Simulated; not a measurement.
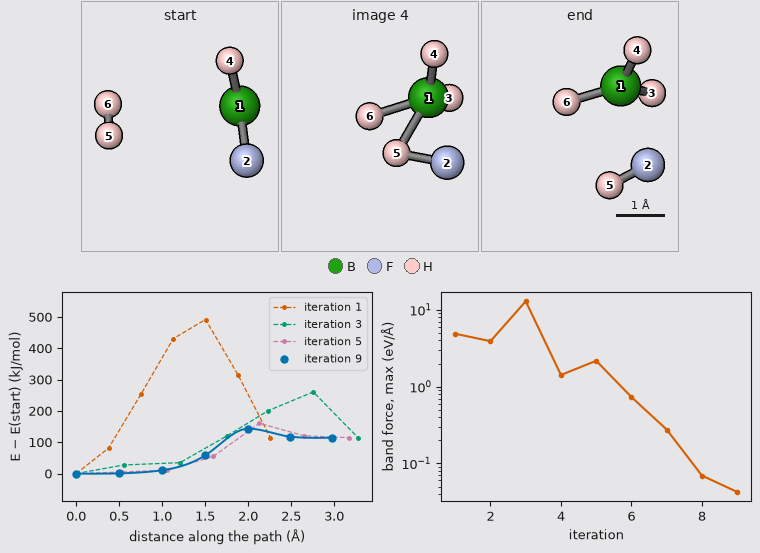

NEB run on BH$_{4}$F, made up of BH$_{2}$F and H2. Images are numbered from 0 (start) to 6 (end). The plot follows the band through its iterations. The picture is a ball-and-stick view, seen at a tilt.

Theory: RKS PBE0-D4/def2-SVP. Set-up: 5 movable images; climbing image.

> Judge this run.

The run is converged, with reservations. The band converged in 9 iterations. The largest component of the band force went from 4.9 to 0.043 eV/Å. The climbing image converged on the top of the path. Its curvatures weren't checked. The largest force component is 0.52 eV/Å at the start and 0.33 eV/Å at the end; unless such forces sit on atoms held in place, that end is no minimum, and the barrier measured from it can be far off. The first iteration put the highest image at 492.0 kJ/mol. The energy climbs by 143.6 kJ/mol to image 4 and then falls by 28.7 kJ/mol, so the end point sits at +114.9 kJ/mol.

Limits of the set-up: the start holds two separate molecules, 2.8 Å apart at their closest, whose relative position is a soft coordinate.

Cost: 27 s on 2 threads of Arm Neoverse V2, on a shared host.
